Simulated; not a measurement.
Input file:

```
crystal:
  periodic: [false, false, false]
  atoms:
    - {symbol: N, position_ang: [0.065900, 1.751160, -1.502672]}
    - {symbol: C, position_ang: [-0.423291, 1.056278, -0.549672]}
    - {symbol: Al, position_ang: [0.642699, -0.526166, -0.041894]}
    - {symbol: N, position_ang: [0.029084, -1.553544, 1.260355]}
    - {symbol: H, position_ang: [-0.519262, 2.560307, -1.733335]}
    - {symbol: H, position_ang: [-1.374257, 1.353008, -0.073579]}
    - {symbol: H, position_ang: [2.002899, -0.901406, -0.747336]}
    - {symbol: H, position_ang: [0.489825, -2.383360, 1.598240]}
    - {symbol: H, position_ang: [-0.824897, -1.402577, 1.772691]}
basis:
  gaussian: {orbitals: def2-TZVPP}
hamiltonian: {xc: pbe0, dispersion: d4}
output: {orbitals: {seedname: orbitals}}
```

Command:

```sh
dft run in.yaml --threads 2 --pin off --events-out ev --progress --plain --max-ram 4352MiB
```

Geometry: PBE0-D4/def2-TZVP.

These are results of RKS PBE0-D4/def2-TZVPP, not measurements.

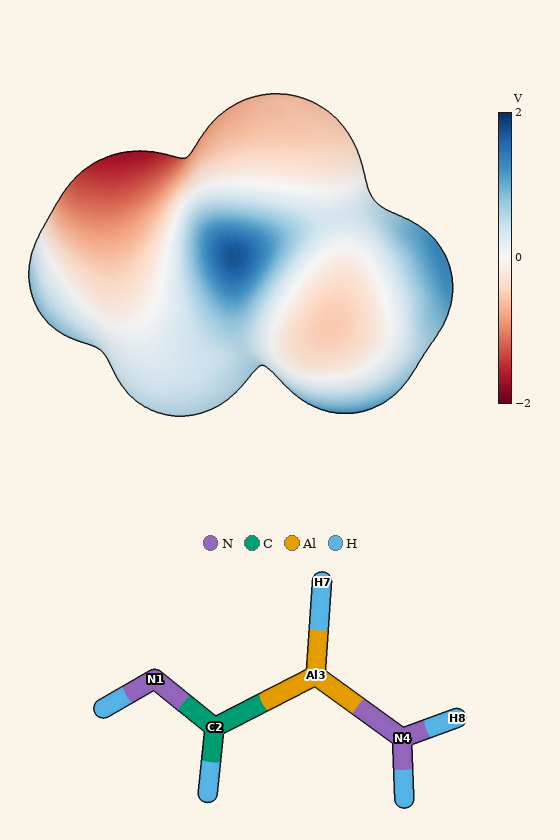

CH₅AlN₂ (SMILES N=[CH][AlH][NH2]). The molecular electrostatic potential painted on the density surface at 0.001 e/bohr³, seen at a tilt; red is negative and blue positive. The bare structure is drawn below in the same view.

Q: Describe the electrostatic potential map.

A: The most negative region (about −1.6 V) lies over N1, the most positive (about +1.7 V) over Al3. N1 is a likely acceptor of a hydrogen bond.

Time and hardware: the PBE0-D4/def2-TZVPP single point behind this (9 atoms in its input) took 2.1 s of wall time on 2 threads of Arm Neoverse V2. The host was shared with other jobs. The program was a development build.
